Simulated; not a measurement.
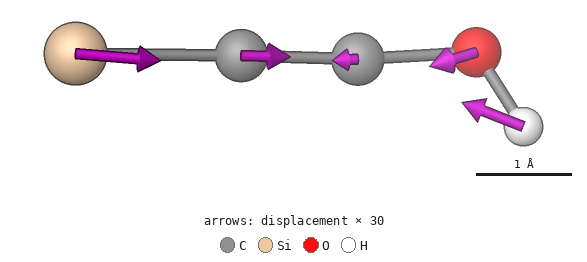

A relaxation of C₂HOSi (multiplicity 2). The starting structure is drawn; purple arrows show the displacements, magnified 30 times. The two geometries are superimposed by the best rigid fit.

A ball-and-stick model, seen at a tilt.



All numbers below come from UKS PBE0-D4/def2-TZVP.

Input
```yaml
crystal:
  periodic: [false, false, false]
  atoms:
    - {symbol: C, position_ang: [-0.559572, -0.249947, -0.335070]}
    - {symbol: Si, position_ang: [-2.090227, 0.028391, -1.219897]}
    - {symbol: C, position_ang: [0.502345, -0.445766, 0.307732]}
    - {symbol: O, position_ang: [1.655616, -0.649572, 0.858822]}
    - {symbol: H, position_ang: [1.572078, -0.695810, 1.838119]}
basis:
  gaussian: {orbitals: def2-TZVP}
magnetization: {spin_polarized: true, initial_magnetization: 1}
hamiltonian: {xc: pbe0, dispersion: d4}
relax: {f_tol: 0.005, max_steps: 200}
```

Launched with:
```bash
dft run in.yaml --threads 2 --pin off --events-out ev --progress --plain --max-ram 4352MiB
```

What happened in the run?

Answer. The largest move after the best rigid fit is that of Si2, 0.031 Å. Largest moves by element: Si 0.031 Å, H 0.024 Å, O 0.019 Å, C 0.018 Å. Among the contacts that change: C1–C3 1.257 → 1.229 Å, O4–H5 0.984 → 0.968 Å, C1–Si2 1.790 → 1.777 Å, C3–O4 1.294 → 1.286 Å. The energy falls by 4.14 kJ/mol in 5 geometry steps. The largest force component goes from 1.6 to 0.004 eV/Å. Cost: 47 s on 2 threads of Intel Xeon 6975P-C, with other jobs on the host.
